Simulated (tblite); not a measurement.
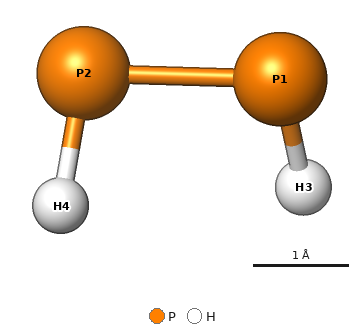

*The input geometry (ball-and-stick view, seen at a tilt; atoms are numbered from 1 in the order of the input).*

Bond lengths as drawn: H–P 1.42 Å and P–P 2.08 Å.

## P2H2 (charge +1): frequency calculation

The run: frequency calculation of P2H2, charge +1, multiplicity 2, SMILES P=[PH+]. Method and program: GFN2-xTB harmonic vibrations, gas phase (tblite 0.8.0).

**Input file**
```
{"job": {"kind": "ir", "xc": "GFN2-xTB", "basis": "xTB"}, "charge": 1, "multiplicity": 2}
P     -1.033405     0.647587    -0.124180
P      1.033927     0.672670     0.114975
H     -1.258375    -0.679900     0.320870
H      1.298710    -0.620479    -0.403212
```

The first line tells a small driver script what to run in tblite; the rest is the geometry in Å.

Run on 1 CPU thread, shared host.

Launch command:
```bash
OMP_NUM_THREADS=1 python <driver script> task.json out
```

**Output**
```
mode    cm-1     km/mol
  1     495.2     12.06
  2     558.5      5.15
  3     577.8     44.83
  4     630.7      3.92
  5    2124.3      8.09
  6    2146.9     32.14
ZPE 39.078  H(298)-E 50.908  G(298)-E -26.359 kJ/mol  S 259.15 J/(mol K)
```

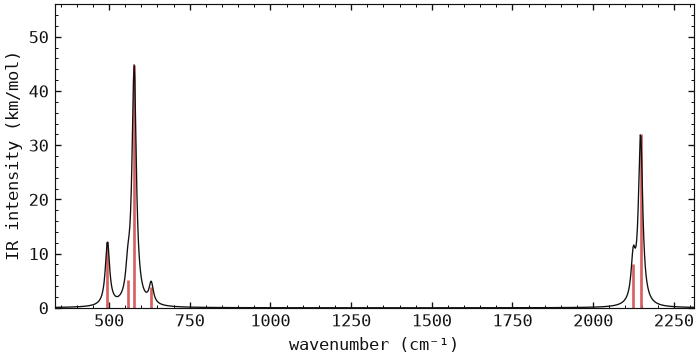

*Harmonic infrared spectrum, unscaled: sticks (degenerate modes added up, dark ones marked on the axis) with a Lorentzian envelope of 16 cm⁻¹ full width, scaled to the tallest stick.*

6 modes from 495 to 2147 cm⁻¹, none imaginary. The strongest line is at 578 cm⁻¹ (45 km/mol). All modes, in cm⁻¹ (km/mol): 495 (12.1), 558 (5.2), 578 (45), 631 (3.9), 2124 (8.1), 2147 (32).

**Results in brief**

| quantity | value |
| --- | --- |
| outcome | converged |
| total energy | −150.4844 eV |
| zero-point energy | 9.3400 kcal/mol |
| peak memory | 0.39 GiB |

The GFN2-xTB harmonic vibrations run behind this (4 atoms in its input) took 0.09 s on one thread of Arm Neoverse V1. The machine was shared with other jobs, which can slow a run.
